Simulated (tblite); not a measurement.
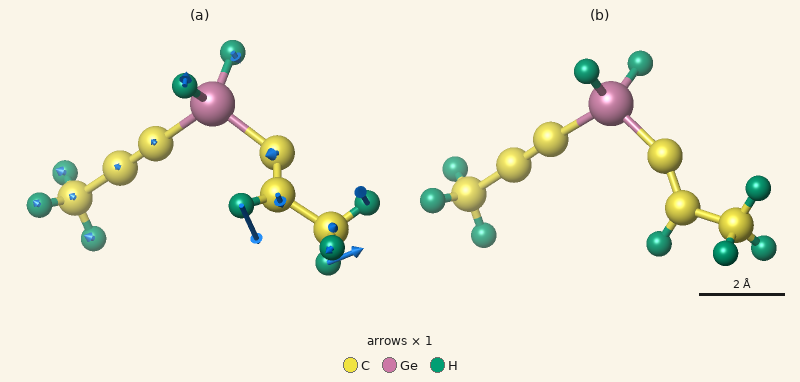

The structure of C6H9Ge (multiplicity 2) before (left) and after (right) a relaxation, at one scale. The blue arrows give the displacements, at their true length.

Style: ball-and-stick. Shown from a free direction.

Method: tblite, GFN2-xTB geometry optimisation, gas phase. 

> Describe what moved and what it gained.

After 198 geometry steps the energy has fallen by 51.0 kJ/mol. An H atom moves most after the best rigid fit: 1.74 Å. By element the largest moves are H 1.74 Å, C 0.51 Å, Ge 0.10 Å. Some distances before and after: Ge–H 1.546 → 1.499 Å, C–C 1.493 → 1.447 Å, C–H 1.127 → 1.090 Å, C–Ge 1.923 → 1.890 Å. Bond angles that change, for instance: Ge–C–C 122.4° → 150.5°, C–C–C 116.4° → 125.4°, C–C–H 120.0° → 113.1°. Among other motions, groups turn about C–Ge by about 75°, C–C by about 35°.

Timing: the GFN2-xTB geometry optimisation behind this (16 atoms in its input) took 1.9 s (wall time) on one thread of Arm Neoverse N1, with a peak memory of 0.18 GiB. The host was shared with other jobs, which can slow a run.
